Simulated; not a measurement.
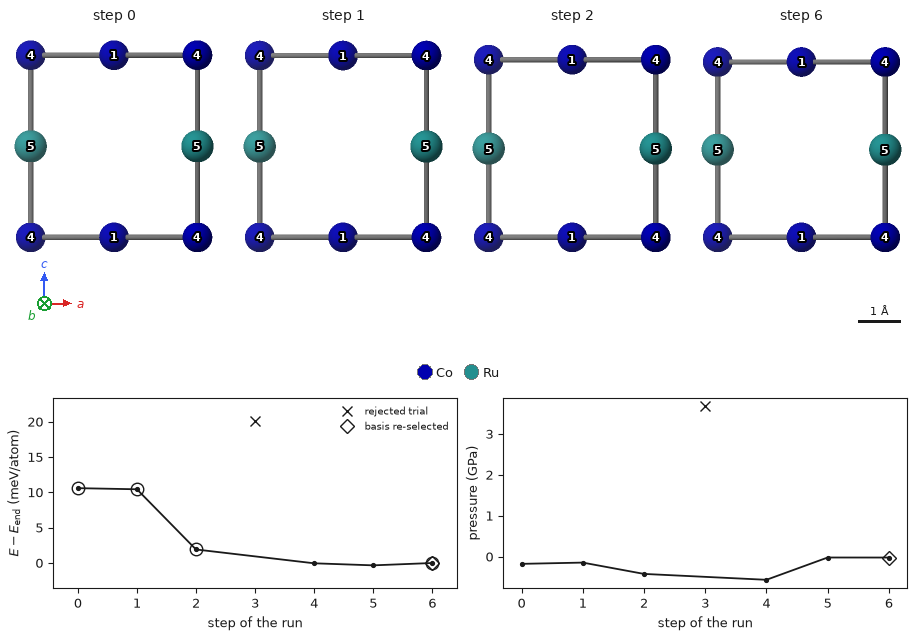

Frames of a relaxation of solid Co$_{4}$Ru (a generated structure, set up in P6/mmm), marked on the history of the run. A ball-and-stick model of the cell of the calculation, seen along the b axis.

Theory: DFT PBE, scalar-relativistic, plane waves, PAW.

Input
```yaml
crystal:
  lattice:
    - [4.6907946912, 0.0, 0.0]
    - [-2.3453973456, 4.0623473665, 0.0]
    - [0.0, 0.0, 4.4386108912]
  atoms:
    - { symbol: Co, position: [0.5, 0.0, 0.0], spin: -1.92 }
    - { symbol: Co, position: [0.0, 0.5, 0.0], spin: -1.92 }
    - { symbol: Co, position: [0.5, 0.5, 0.0], spin: -1.92 }
    - { symbol: Co, position: [0.0, 0.0, 0.0], spin: -1.92 }
    - { symbol: Ru, position: [0.0, 0.0, 0.5], spin: -1.53 }
basis:
  ecutwfc: 420
kpoints:
  mp_grid: { grid: [12, 12, 8] }
hamiltonian:
  xc: pbe
scf:
  occupations: { method: gaussian, width: 0.1 }
output:
  forces: true
  stress: true
  eigenvalues: true
  populations: true
  write_density: true
  write_potential: true
  elf: true
  volumetric_format: npy
magnetization:
  spin_polarized: true
relax:
  adjacent_minimum: "off"
  f_tol: 0.01
  max_steps: 80
  cell: { stress_tol: 0.05 }
```

Run as
```bash
dft run input.yaml --threads 1 --pin off --max-ram 2560MiB --backend cpu --events-out ev --progress --plain --runs-dir out
```

Question: What happens along the run?

Answer: After 4 accepted moves (6 points after the start) the energy has fallen by 10.6 meV per atom. All forces vanish by symmetry, so only the cell relaxes. The pressure goes from −0.17 to −0.02 GPa. The line search rejected the trial step at point 3 of the run. At 1 point the geometry stayed and the basis and grid were re-selected for the new cell (energy shift of 0.3 meV per atom at most each time). The atoms keep their places relative to the cell (all moves are under 0.005 Å). Cell: a = b 4.691 → 4.714 Å (+0.5 %), c 4.439 → 4.273 Å (−3.7 %). Volume −2.8 %. Near-neighbour distances that change, for instance: Co4–Ru5 2.219 → 2.137 Å, Co1–Co2 2.345 → 2.357 Å. The space group stays P6/mmm (No. 191). From step 0 to 1: volume −0.2 %, energy −0.2 meV per atom. From step 1 to 2: volume −1.9 %, energy −8.5 meV per atom. From step 2 to 6: volume −0.7 %, energy −1.9 meV per atom.

| step | E − E(0), meV/atom | pressure, GPa | volume, Å³/atom | note |
| --- | --- | --- | --- | --- |
| 0 | 0.00 | -0.17 | 16.916 |  |
| 1 | -0.16 | -0.14 | 16.887 |  |
| 2 | -8.69 | -0.42 | 16.570 |  |
| 3 | 9.53 | 3.67 | 15.957 | rejected |
| 4 | -10.64 | -0.56 | 16.534 |  |
| 5 | -10.93 | -0.02 | 16.448 |  |
| 6 | -10.60 | -0.02 | 16.448 | same geometry, new basis |

Time and hardware: the PBE cell relaxation behind this (5 atoms in its input) needed 19 min of wall time on one thread of Intel Xeon at 2.5 GHz (Skylake/Cascade Lake), with a peak memory of 0.89 GiB. The host was shared with other jobs. The program was a development build.
